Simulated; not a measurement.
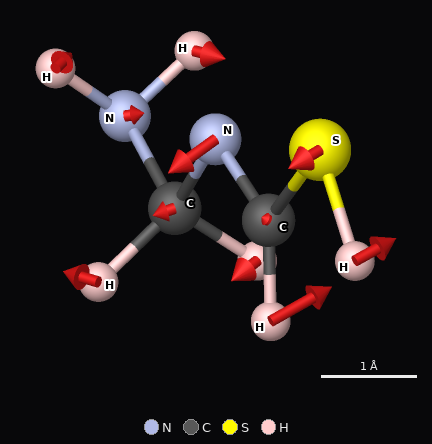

A relaxation of C2H6N2S (coarse preliminary run). The starting structure is drawn; red arrows show the displacements, at their true length. The two geometries are superimposed by the best rigid fit.

A ball-and-stick model, seen from a free direction.

The start comes from a force field.

Level of theory: RKS PBE-D4/def2-SVP.

Input
```yaml
crystal:
  periodic: [false, false, false]
  atoms:
    - {symbol: N, position_ang: [0.117800, -2.099100, 0.818000]}
    - {symbol: C, position_ang: [0.410500, -0.661100, 0.684000]}
    - {symbol: N, position_ang: [-0.423500, -0.103900, -0.397400]}
    - {symbol: C, position_ang: [-0.089800, 1.153900, -0.584000]}
    - {symbol: S, position_ang: [-1.047500, 1.968200, -1.852900]}
    - {symbol: H, position_ang: [-0.941100, -2.074300, 0.937900]}
    - {symbol: H, position_ang: [0.230900, -2.462600, -0.113300]}
    - {symbol: H, position_ang: [1.522600, -0.553000, 0.457700]}
    - {symbol: H, position_ang: [0.217100, -0.137200, 1.679200]}
    - {symbol: H, position_ang: [0.568700, 1.733100, 0.026000]}
    - {symbol: H, position_ang: [-0.500400, 3.179000, -1.634500]}
basis:
  gaussian: {orbitals: def2-SVP}
hamiltonian: {xc: pbe, dispersion: d4}
relax: {f_tol: 0.03, max_steps: 200}
```

### What happened in the run?

After 15 accepted moves (18 points after the start) the energy has fallen by 43.7 kJ/mol. Largest force component: 3.2 eV/Å at the start, 0.017 eV/Å at the end. The line search rejected the trial steps at points 8, 12, 17 of the run, counted from 0. The atom that moves furthest after the best rigid fit is H10 (0.78 Å). Largest moves by element: H 0.78 Å, N 0.65 Å, S 0.44 Å, C 0.25 Å. Near-neighbour distances that change, for instance: C4–H10 1.068 → 1.120 Å, N3–C4 1.315 → 1.273 Å, N1–H6 1.066 → 1.029 Å, C2–H9 1.141 → 1.113 Å. Among the angles between lasting bonds that change: C2–N3–C4 108.8° → 118.0°, C2–N1–H6 100.7° → 109.1°, N3–C4–S5 113.6° → 120.9°. Among other motions, groups turn about C2–N3 by about 50°. The run took about 60 core-seconds on a shared host.

Hardware: 4 threads of Arm Neoverse V2. The machine was shared, and the program was a development build.
